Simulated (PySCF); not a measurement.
# C$_{2}$H$_{10}$OSi$_{2}$ (SMILES COC[SiH2][SiH3]): what the fields show

```xyz
15

C    -1.9012    1.4396   -0.1543
O    -0.9316    0.4338   -0.2621
C    -0.5920   -0.1697    0.9730
Si    0.7486   -1.4412    0.4942
Si    2.0932   -0.3926   -1.0633
H    -2.8359    1.0456    0.2652
H    -1.5503    2.2604    0.4852
H    -2.0836    1.8150   -1.1600
H    -1.4812   -0.6212    1.4317
H    -0.2229    0.5901    1.6761
H     1.3877   -1.8625    1.7525
H     0.0443   -2.6348    0.0039
H     3.2430   -1.2393   -1.4089
H     2.6613    0.8648   -0.5603
H     1.4162   -0.0799   -2.3221
```

Geometry: GFN2-xTB, NEB image 0 of 0 to 8.

The calculation used PySCF 2.14.0, PBE0/pcSseg-1, SCF density, gas phase, non-relativistic.

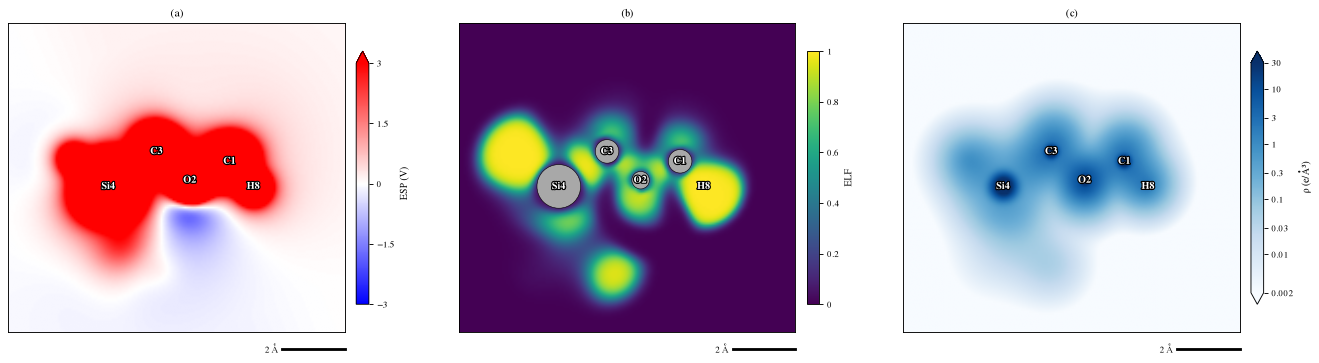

Figure 1. (a) molecular electrostatic potential; (b) ELF; (c) electron density on the plane of atoms C1, O2 and C3. Grey discs cover the atomic cores in the ELF map.

What do the fields say about this system?

Answer. The plane passes through C, O, Si and H nuclei. C–O (1.40 Å): ρ at the midpoint is about 2.1 e/Å³, with its minimum of 1.8 e/Å³ about 0.5 Å from C; the ELF peaks at about 0.90 between the atoms (a shared but strongly polarised pair). C–Si (1.91 Å): ρ at the midpoint is about 0.92 e/Å³; the ELF peaks at about 1 between the atoms; a shared electron pair. C–H (1.09 Å): ρ is about 2.1 e/Å³ halfway; the ELF climbs to about 1 towards the hydrogen, as it does in any bond to H: a covalent bond by its length. The ELF also peaks beside O2, away from the bonds: lone-pair regions. In this plane, outside the dense part of the molecule, the potential is most negative (−1.7 V) near O2.

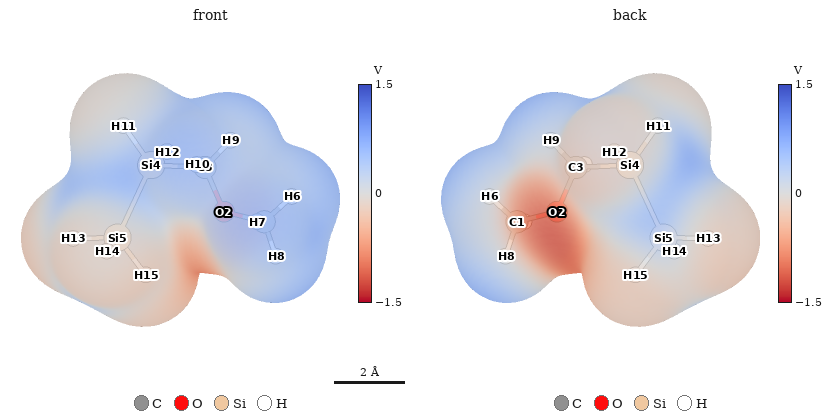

Figure 2. The molecular electrostatic potential painted on the density surface at 0.001 e/bohr³, seen from the front and from behind; red is negative and blue positive.

Describe the electrostatic potential map.

Answer. The most negative region (about −1.1 V) lies over O2, the most positive (about +0.6 V) over the C, H and Si atoms. O2 is a likely acceptor of a hydrogen bond.

What dipole moment does the calculation give?

Answer. Its dipole moment is 1.74 D.

The PBE0/pcSseg-1 NMR shielding run behind this (15 atoms in its input) took 56 s on one thread (processor not recorded).
